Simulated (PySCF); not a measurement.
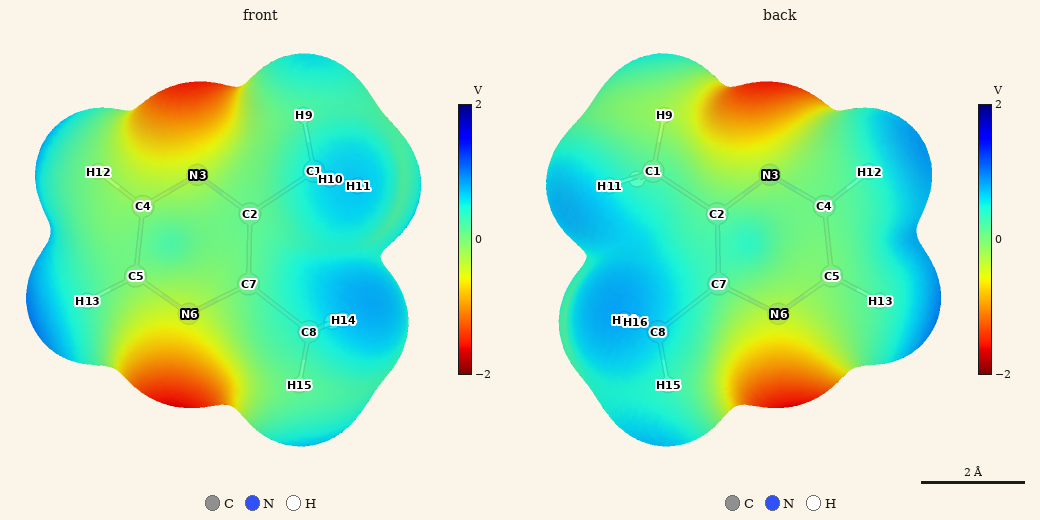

The picture shows: C6H8N2 (SMILES Cc1nccnc1C). The electrostatic potential painted on the density surface at 0.002 e/bohr³, seen from the front and from behind; red is negative and blue positive.

Geometry: GFN2-xTB, MD frame at 250 fs, 400 K.

Level of theory: PBE0/pcSseg-1, SCF density, gas phase, non-relativistic (PySCF).

Input file:

```
{"job": {"kind": "nmr", "xc": "PBE0", "basis": "pcSseg-1", "pop": false}, "charge": 0, "multiplicity": 1}
C     -1.458400     1.656500     0.435500
C     -0.453200     0.464300     0.447300
N      0.393400     0.545400     1.433900
C      1.209000    -0.474300     1.572300
C      1.371100    -1.431900     0.602000
N      0.528800    -1.458100    -0.403200
C     -0.429400    -0.521100    -0.514600
C     -1.558700    -0.920100    -1.428800
H     -1.263700     2.380800     1.262300
H     -1.332000     2.375800    -0.468800
H     -2.486700     1.266000     0.409500
H      1.862700    -0.497800     2.546600
H      2.239900    -2.028100     0.511500
H     -1.852400    -0.017400    -1.979500
H     -1.390100    -1.730700    -2.095500
H     -2.340400    -1.309300    -0.791700
```

Command:

```sh
OMP_NUM_THREADS=1 python probes_run.py task.json out
```

Question: Which sites attract a positive test charge, and which a negative one?

Answer: A positive charge is drawn to the negative regions and a negative charge to the positive ones. The most negative region (about −1.6 V, or −37 kcal/mol for a unit charge) lies over N6, the most positive (about +1.0 V, or +23 kcal/mol for a unit charge) over H13. N6 is a likely acceptor of a hydrogen bond.

Question: What dipole moment does the calculation give?

Answer: Its dipole moment is 0.71 D.

Timing: the PBE0/pcSseg-1 NMR shielding run behind this (16 atoms in its input) took 27 s on one thread of Arm Neoverse V1, with a peak memory of 0.79 GiB. The host was shared with other jobs.
